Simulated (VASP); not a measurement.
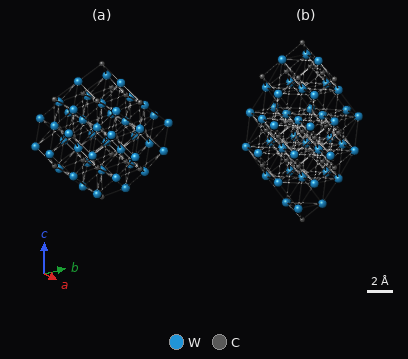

The structure of solid W$_{3}$C$_{2}$ (a generated structure, set up in P-3m1) before (left) and after (right) a relaxation, at one scale.

A ball-and-stick model of the atoms within 5.8 Å of the atom that moves most (axes of the cell of the calculation), seen slightly off an axis.

The run lets cell and atoms move.

These are results of Kohn-Sham DFT of a periodic cell, PBE, VASP PAW PBE potentials, recommended (VASP 6.6.1), not measurements.

The input:
```
ALGO = Normal
EDIFF = 1E-6
EDIFFG = -0.04
ENCUT = 600
GGA = PE
IBRION = 2
ISIF = 3
ISMEAR = 0
LASPH = T
LCHARG = F
LREAL = F
LWAVE = F
NELM = 100
NSW = 90
PREC = Accurate
SIGMA = 0.1
```

Launched with:
```bash
cat potpaw_PBE.64/W_sv/POTCAR potpaw_PBE.64/C/POTCAR > POTCAR
mpirun -np 1 vasp_std > vasp.out
```

Describe what moved and what it gained.

Answer. After 45 geometry steps the energy has fallen by 564 meV per atom. Largest force component: 2.3 eV/Å at the start, 0.025 eV/Å at the end. Pressure: −1.17 GPa at the start and −0.08 GPa at the end. The largest moves relative to the cell, 0.50 Å, are those of C atoms. By element the largest moves are C 0.50 Å, W 0.08 Å. The volume changes by −4.9 %, with a = b 3.579 → 3.027 Å (−15.4 %), c 5.569 → 7.404 Å (+33.0 %). Some distances before and after: C–W 2.227 → 3.544 Å, W–W 3.579 → 3.027 Å, C–W 2.476 → 2.187 Å, W–W 2.623 → 2.900 Å. Near contacts open: C–W (2.23 → 3.54 Å). Among the angles between lasting bonds that change: W–C–W 112.3° → 90.2°, W–C–W 75.9° → 91.1°, W–C–W 163.1° → 178.2°. The space group stays P-3m1 (No. 164). It ran on 1 thread of Intel(R) Xeon(R) Platinum 8488C (Sapphire Rapids), with other jobs on the host.

The PBE cell relaxation behind this (5 atoms in its input) took 22 min (wall time) on one MPI rank of Intel Xeon Platinum 8488C (Sapphire Rapids). The machine was shared, so the time is rough.
